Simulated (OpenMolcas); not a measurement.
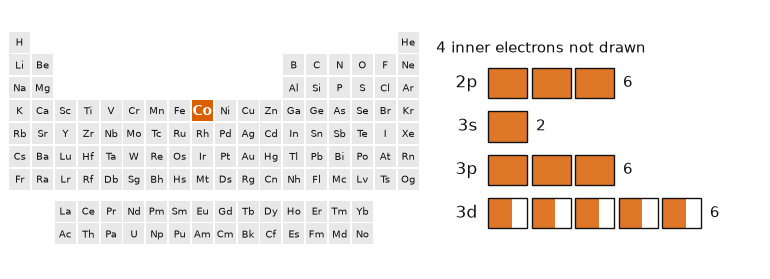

Left, the place of cobalt in the periodic table; right, the outer shells of the leading configuration of the lowest level: a box for each of the 2l + 1 orbitals, shaded by the share of the shell that is filled, with the electron count at the right.

**Multiconfigurational calculation: Co³⁺ complex (part 1 of 2)**

Co³⁺ with 6 ligands (O; octahedron, 2.106 Å), embedded in MgO by model potentials and point charges, whose field is part of the energies. Computed at this level: state-averaged CASSCF, active space 6 electrons in the shell 3d, basis ANO-RCC-VTZP on the metal and ANO-RCC-VDZP on the ligands, DKH2 scalar Hamiltonian, spin-orbit coupling by RASSI with atomic mean-field integrals (OpenMolcas).

**Input file**
```
&GATEWAY
Basis set
Co.ANO-RCC-VTZP.
Co1 0.0 0.0 0.0 Angstrom
End of basis
Basis set
O.ANO-RCC-VDZP.
L1 2.106000 0.000000 0.000000 Angstrom
L2 0.000000 2.106000 0.000000 Angstrom
L3 0.000000 0.000000 2.106000 Angstrom
End of basis
Basis set
Mg.EMB-AIMP.Pascual.10s4p.1s1p.ECP.MgO.
PseudoCharge
* 3 symmetry-unique lattice sites within 7.6 angstrom
End of basis
Basis set
Mg.EMB-AIMP.Pascual.0s.0s.ECP.MgO.
PseudoCharge
* 40 symmetry-unique lattice sites within 7.6 angstrom
End of basis
Basis set
O.EMB-AIMP.Pascual.0s.0s.ECP.MgO.
PseudoCharge
* 55 symmetry-unique lattice sites within 7.6 angstrom
End of basis
Symmetry
XYZ
AngMom=0.0 0.0 0.0
AMFI
RICD
XField
997 Angstrom 0
* Evjen-weighted lattice charges
&SEWARD
&RASSCF
FileOrb=start.orb
Symmetry=1
Spin=5
nActEl=6 0 0
Inactive=18 21
Ras2=5 0
CIRoot=5 5 1
SDav=5
CIMx=300
Iter=150 100
PrWF=0.3
OrbListing=Nothing
MaxOrb=0
LevShft=1.0
>>> COPY $Project.JobIph JOB001
&RASSCF
FileOrb=start.orb
Symmetry=1
Spin=3
nActEl=6 0 0
Inactive=18 21
Ras2=5 0
CIRoot=45 45 1
SDav=45
CIMx=300
Iter=150 100
PrWF=0.3
OrbListing=Nothing
MaxOrb=0
LevShft=1.0
>>> COPY $Project.JobIph JOB002
&RASSCF
FileOrb=start.orb
Symmetry=1
Spin=1
nActEl=6 0 0
Inactive=18 21
Ras2=5 0
CIRoot=50 50 1
SDav=50
CIMx=300
Iter=150 100
PrWF=0.3
OrbListing=Nothing
MaxOrb=0
LevShft=1.0
>>> COPY $Project.JobIph JOB003
&RASSI
NrOfJobIphs=3 5 45 50
1 2 3 4 5
1 2 3 4 5 6 7 8 9 10 11 12 13 14 15 16 17 18 19 20 21 22 23 24 25 26 27
28 29 30 31 32 33 34 35 36 37 38 39 40 41 42 43 44 45
1 2 3 4 5 6 7 8 9 10 11 12 13 14 15 16 17 18 19 20 21 22 23 24 25 26 27
28 29 30 31 32 33 34 35 36 37 38 39 40 41 42 43 44 45 46 47 48 49 50
IphNames
JOB001
JOB002
JOB003
EJob
SpinOrbit
DIPRint=1.0
SOCoupling=1000.0
Subsets=2
Property=9
'ANGMOM' 1 'ANGMOM' 2 'ANGMOM' 3 'MLTPL  1' 1 'MLTPL  1' 2 'MLTPL  1' 3
'AMFI' 1 'AMFI' 2 'AMFI' 3
SOProperty=3
'ANGMOM' 1 'ANGMOM' 2 'ANGMOM' 3
```

The file start.orb holds starting orbitals from an earlier step. A driver script formed the levels outside the program, from RASSI's spin-orbit matrix and the active-space energies, averaged over the components of each term or state.

Command:
```bash
OMP_NUM_THREADS=1 MOLCAS_MEM=2457 MOLCAS_PROJECT=a pymolcas a.inp > a.log  # once for each step of the input, in one work folder
```

**Log (extracts)**
```
--- SEWARD ---
Basis set label: CO.ANO-RCC...6S5P3D2F1G.

      Electronic valence basis set:
      ------------------
      Associated Effective Charge  27.000000 au
      Associated Actual Charge     27.000000 au
      Nuclear Model: Point charge

      Shell  nPrim  nBasis  Cartesian Spherical Contaminant
         s      21       6        X
         p      15       5        X
         d      10       3                 X
         f       6       2                 X
         g       4       1                 X
                  Relativistic Douglas-Kroll-Hess integrals:
                    - DKH order of Hamiltonian: 2
                    - DKH order of Properties : 0
                  Atomic mean-field integrals
--- RASSCF ---
Wave function specifications:
      -----------------------------

      Number of closed shell electrons          78
      Number of electrons in active shells       6
      Max number of holes in RAS1 space          0
      Max nr of electrons in RAS3 space          0
      Number of inactive orbitals               39
      Number of active orbitals                  5
      Number of secondary orbitals             123
      Spin quantum number                      2.0
      State symmetry                             1
Orbital specifications:
      -----------------------

      Symmetry species                           1   2
                                                ag  au
      Frozen orbitals                            0   0
      Inactive orbitals                         18  21
      Active orbitals                            5   0
      RAS1 orbitals                              0   0
      RAS2 orbitals                              5   0
      RAS3 orbitals                              0   0
      Secondary orbitals                        61  62
      Deleted orbitals                           0   0
      Number of basis functions                 84  83
      Number of CSFs                             5
      Number of root(s) required                 5
      Iter CI   SX   CI       RASSCF       Energy    max ROT     max BLB   max BLB  Level Ln srch  Step   QN
          iter iter root      energy       change     param      element    value   shift minimum  type update
 Nr of preliminary CI iterations:   1
      Total energies have been shifted. Add                -1000.00 au
        1   1   12    0  -848.78110805    0.00E+00  -7.56E-02   17  66 1 -6.09E-01*  1.84   0.00    SX    NO
        2   1   13    0  -850.58900699   -1.81E+00* -6.67E-02   13  58 1 -2.93E-01*  1.39   0.00    SX    NO
        3   1   13    0  -851.10938016   -5.20E-01* -5.82E-02    9  22 2  1.34E-01*  1.15   0.00    SX    NO
        4   1   12    0  -851.21103953   -1.02E-01* -3.37E-02   21  24 2  6.89E-02*  1.04   0.00    SX    NO
        5   1   12    0  -851.23737645   -2.63E-02* -3.19E-02   21  24 2  3.99E-02*  1.00   2.13    LS   YES
        6   1   12    0  -851.24764200   -1.03E-02*  9.99E-03   20  26 1 -1.40E-02*  0.96   1.20    QN   YES
        7   1   11    0  -851.25029130   -2.65E-03*  5.76E-03    6  34 2 -1.06E-02*  0.96   1.60    LS   YES
        8   1   11    0  -851.25071882   -4.28E-04* -2.46E-03    4  32 2 -1.15E-02*  0.96   1.03    QN   YES
        9   1   10    0  -851.25122874   -5.10E-04*  2.96E-03    6  44 2 -2.99E-03*  0.96   1.48    QN   YES
       10   1    9    0  -851.25136790   -1.39E-04* -1.01E-03   21  27 1  1.25E-03*  0.96   1.10    QN   YES
       11   1    9    0  -851.25138401   -1.61E-05* -8.89E-04    6  34 2  9.06E-04*  0.96   1.49    QN   YES
       12   1    8    0  -851.25138854   -4.53E-06*  2.00E-04   13  32 1  1.27E-04*  0.96   1.13    QN   YES
       13   1    7    0  -851.25138890   -3.56E-07*  9.11E-05    6  34 2 -8.73E-05   0.96   1.28    QN   YES
       14   1    6    0  -851.25138897   -7.21E-08* -1.80E-05    6  34 2 -2.17E-05   0.96   1.13    QN   YES
       15   1    5    0  -851.25138897   -5.66E-09  -1.42E-05    7  31 1 -8.47E-06   0.96   1.40    QN   YES
      Convergence after 15 iterations
       16   1    5    0  -851.25138898   -1.24E-09  -1.42E-05    5  33 2  4.63E-06   0.96   1.40    QN   YES
      Natural orbitals and occupation numbers for root  1
      sym 1:   1.000000   2.000000   1.000000   1.000000   1.000000
      Natural orbitals and occupation numbers for root  2
      sym 1:   2.000000   1.000000   1.000000   1.000000   1.000000
      Natural orbitals and occupation numbers for root  3
      sym 1:   2.000000   1.000000   1.000000   1.000000   1.000000
::    RASSCF root number  1 Total energy:  -1851.26997957
::    RASSCF root number  2 Total energy:  -1851.26997957
::    RASSCF root number  3 Total energy:  -1851.26997957
::    RASSCF root number  4 Total energy:  -1851.22350308
::    RASSCF root number  5 Total energy:  -1851.22350308
--- RASSCF ---
Wave function specifications:
      -----------------------------

      Number of closed shell electrons          78
      Number of electrons in active shells       6
      Max number of holes in RAS1 space          0
      Max nr of electrons in RAS3 space          0
      Number of inactive orbitals               39
      Number of active orbitals                  5
      Number of secondary orbitals             123
      Spin quantum number                      1.0
      State symmetry                             1
Orbital specifications:
      -----------------------

      Symmetry species                           1   2
                                                ag  au
      Frozen orbitals                            0   0
      Inactive orbitals                         18  21
      Active orbitals                            5   0
      RAS1 orbitals                              0   0
      RAS2 orbitals                              5   0
      RAS3 orbitals                              0   0
      Secondary orbitals                        61  62
      Deleted orbitals                           0   0
      Number of basis functions                 84  83
      Number of CSFs                            45
      Number of root(s) required                45
      Iter CI   SX   CI       RASSCF       Energy    max ROT     max BLB   max BLB  Level Ln srch  Step   QN
          iter iter root      energy       change     param      element    value   shift minimum  type update
 Nr of preliminary CI iterations:   1
      Total energies have been shifted. Add                -1000.00 au
        1   1    9    0  -851.09136097    0.00E+00   1.55E-02   20  26 1 -2.21E-02*  0.97   0.00    SX    NO
        2   1   10    0  -851.09363755   -2.28E-03* -1.23E-02   15  21 1  1.06E-02*  0.97   0.00    SX    NO
        3   1   10    0  -851.09454697   -9.09E-04*  7.55E-03   20  26 1 -6.68E-03*  0.96   0.00    SX    NO
        4   1   10    0  -851.09495248   -4.06E-04*  5.65E-03   15  21 1  4.88E-03*  0.96   0.00    SX    NO
        5   1    9    0  -851.09514148   -1.89E-04*  8.21E-03   15  21 1  3.25E-03*  0.96   2.50    LS   YES
        6   1    9    0  -851.09528927   -1.48E-04*  3.87E-03    7  34 2  2.47E-03*  0.96   1.48    LS   YES
        7   1    9    0  -851.09530657   -1.73E-05* -5.94E-04    7  34 2  3.41E-03*  0.95   1.01    QN   YES
        8   1    9    0  -851.09531721   -1.06E-05*  2.70E-04   20  26 1  1.04E-03*  0.96   0.85    QN   YES
        9   1    8    0  -851.09532037   -3.17E-06*  1.47E-04   10  24 1 -5.74E-04*  0.96   1.54    LS   YES
       10   1    8    0  -851.09532102   -6.48E-07* -2.36E-04   10  24 1 -4.24E-04*  0.96   1.41    QN   YES
       11   1    7    0  -851.09532143   -4.04E-07*  9.78E-05   10  24 1 -1.16E-04*  0.96   1.27    QN   YES
       12   1    6    0  -851.09532150   -7.38E-08*  4.77E-05   13  22 2  3.81E-05   0.96   1.10    QN   YES
       13   1    5    0  -851.09532152   -1.57E-08*  1.75E-05   13  22 2  2.14E-05   0.96   1.12    QN   YES
       14   1    5    0  -851.09532152   -2.27E-09  -5.46E-06   10  24 1  1.37E-05   0.96   1.24    QN   YES
      Convergence after 14 iterations
       15   1    5    0  -851.09532152   -4.42E-10  -5.46E-06   10  24 1  6.45E-06   0.96   1.24    QN   YES
      Natural orbitals and occupation numbers for root  1
      sym 1:   1.045586   1.934417   0.047810   1.934387   1.037799
      Natural orbitals and occupation numbers for root  2
      sym 1:   1.934361   1.934418   0.047839   1.045612   1.037770
      Natural orbitals and occupation numbers for root  3
      sym 1:   1.934389   1.045583   1.037802   1.934417   0.047807
::    RASSCF root number  1 Total energy:  -1851.20646974
::    RASSCF root number  2 Total energy:  -1851.20646974
::    RASSCF root number  3 Total energy:  -1851.20646974
::    RASSCF root number  4 Total energy:  -1851.18674285
::    RASSCF root number  5 Total energy:  -1851.18674285
::    RASSCF root number  6 Total energy:  -1851.18674285
::    RASSCF root number  7 Total energy:  -1851.16613532
::    RASSCF root number  8 Total energy:  -1851.16613532
::    RASSCF root number  9 Total energy:  -1851.16613532
::    RASSCF root number 10 Total energy:  -1851.15624374
::    RASSCF root number 11 Total energy:  -1851.15624374
::    RASSCF root number 12 Total energy:  -1851.15624374
::    RASSCF root number 13 Total energy:  -1851.14445455
::    RASSCF root number 14 Total energy:  -1851.14445455
::    RASSCF root number 15 Total energy:  -1851.14445455
::    RASSCF root number 16 Total energy:  -1851.14288001
::    RASSCF root number 17 Total energy:  -1851.14288001
::    RASSCF root number 18 Total energy:  -1851.12326044
::    RASSCF root number 19 Total energy:  -1851.12326044
::    RASSCF root number 20 Total energy:  -1851.12326044
::    RASSCF root number 21 Total energy:  -1851.11382348
::    RASSCF root number 22 Total energy:  -1851.11200788
::    RASSCF root number 23 Total energy:  -1851.11200788
::    RASSCF root number 24 Total energy:  -1851.10762319
::    RASSCF root number 25 Total energy:  -1851.10762319
::    RASSCF root number 26 Total energy:  -1851.10762319
::    RASSCF root number 27 Total energy:  -1851.09030424
::    RASSCF root number 28 Total energy:  -1851.08821098
::    RASSCF root number 29 Total energy:  -1851.08821098
::    RASSCF root number 30 Total energy:  -1851.08821098
--- RASSCF ---
Wave function specifications:
      -----------------------------

      Number of closed shell electrons          78
      Number of electrons in active shells       6
      Max number of holes in RAS1 space          0
      Max nr of electrons in RAS3 space          0
      Number of inactive orbitals               39
      Number of active orbitals                  5
      Number of secondary orbitals             123
      Spin quantum number                      0.0
      State symmetry                             1
Orbital specifications:
      -----------------------

      Symmetry species                           1   2
                                                ag  au
      Frozen orbitals                            0   0
      Inactive orbitals                         18  21
      Active orbitals                            5   0
      RAS1 orbitals                              0   0
      RAS2 orbitals                              5   0
      RAS3 orbitals                              0   0
      Secondary orbitals                        61  62
      Deleted orbitals                           0   0
      Number of basis functions                 84  83
      Number of CSFs                            50
      Number of root(s) required                50
      Iter CI   SX   CI       RASSCF       Energy    max ROT     max BLB   max BLB  Level Ln srch  Step   QN
          iter iter root      energy       change     param      element    value   shift minimum  type update
 Nr of preliminary CI iterations:   1
      Total energies have been shifted. Add                -1000.00 au
        1   1    8    0  -851.01939491    0.00E+00   7.27E-03   20  26 1 -9.18E-03*  0.95   0.00    SX    NO
        2   1    9    0  -851.02003226   -6.37E-04* -5.55E-03   12  21 1  4.78E-03*  0.95   0.00    SX    NO
        3   1   10    0  -851.02030080   -2.69E-04*  3.40E-03   20  26 1 -3.09E-03*  0.94   0.00    SX    NO
        4   1    9    0  -851.02042437   -1.24E-04*  2.53E-03   12  21 1  2.19E-03*  0.94   0.00    SX    NO
        5   1    9    0  -851.02048334   -5.90E-05*  3.74E-03   12  21 1  1.43E-03*  0.94   2.50    LS   YES
        6   1    9    0  -851.02053095   -4.76E-05*  1.88E-03    9  34 2  1.22E-03*  0.94   1.51    LS   YES
        7   1    9    0  -851.02053710   -6.15E-06* -3.43E-04    9  34 2  1.67E-03*  0.94   1.02    QN   YES
        8   1    8    0  -851.02053974   -2.64E-06*  1.64E-04    9  34 2 -5.59E-04*  0.94   0.83    QN   YES
        9   1    7    0  -851.02054072   -9.76E-07* -2.27E-04   10  24 1 -3.48E-04*  0.94   1.34    QN   YES
       10   1    7    0  -851.02054100   -2.81E-07*  4.22E-05   10  24 1 -8.43E-05   0.94   1.09    QN   YES
       11   1    6    0  -851.02054104   -4.18E-08* -2.61E-05   10  24 1 -2.85E-05   0.94   1.04    QN   YES
       12   1    5    0  -851.02054105   -5.30E-09  -6.97E-06   15  22 2  9.94E-06   0.94   2.50    QN   YES
      Convergence after 12 iterations
       13   1    5    0  -851.02054105   -7.18E-10  -6.97E-06   10  24 1  7.28E-06   0.94   2.50    QN   YES
      Natural orbitals and occupation numbers for root  1
      sym 1:   1.961583   0.057626   1.961583   1.961583   0.057626
      Natural orbitals and occupation numbers for root  2
      sym 1:   1.970462   1.008210   0.998421   1.974106   0.048801
      Natural orbitals and occupation numbers for root  3
      sym 1:   1.960428   1.974185   0.058615   1.018252   0.988519
::    RASSCF root number  1 Total energy:  -1851.19365049
::    RASSCF root number  2 Total energy:  -1851.16034859
::    RASSCF root number  3 Total energy:  -1851.16034859
::    RASSCF root number  4 Total energy:  -1851.16034859
::    RASSCF root number  5 Total energy:  -1851.12782708
::    RASSCF root number  6 Total energy:  -1851.12782708
::    RASSCF root number  7 Total energy:  -1851.12782708
::    RASSCF root number  8 Total energy:  -1851.11240480
::    RASSCF root number  9 Total energy:  -1851.11240480
::    RASSCF root number 10 Total energy:  -1851.10529103
::    RASSCF root number 11 Total energy:  -1851.10212479
::    RASSCF root number 12 Total energy:  -1851.10212479
::    RASSCF root number 13 Total energy:  -1851.10212479
::    RASSCF root number 14 Total energy:  -1851.08925072
::    RASSCF root number 15 Total energy:  -1851.08925072
::    RASSCF root number 16 Total energy:  -1851.08925072
::    RASSCF root number 17 Total energy:  -1851.08645509
::    RASSCF root number 18 Total energy:  -1851.06763229
::    RASSCF root number 19 Total energy:  -1851.06763229
::    RASSCF root number 20 Total energy:  -1851.06763229
::    RASSCF root number 21 Total energy:  -1851.06232886
::    RASSCF root number 22 Total energy:  -1851.06232886
::    RASSCF root number 23 Total energy:  -1851.05684380
::    RASSCF root number 24 Total energy:  -1851.05684380
::    RASSCF root number 25 Total energy:  -1851.05684380
::    RASSCF root number 26 Total energy:  -1851.03766090
::    RASSCF root number 27 Total energy:  -1851.02488654
::    RASSCF root number 28 Total energy:  -1851.02163224
::    RASSCF root number 29 Total energy:  -1851.02163224
::    RASSCF root number 30 Total energy:  -1851.01260456
```

(Continued in part 2.) Outcome of the run: converged.

Time and hardware: the OpenMolcas run behind this (19 atoms in its input) took 54 s (wall time) on one thread of Arm Neoverse V2. The host was shared with other jobs.
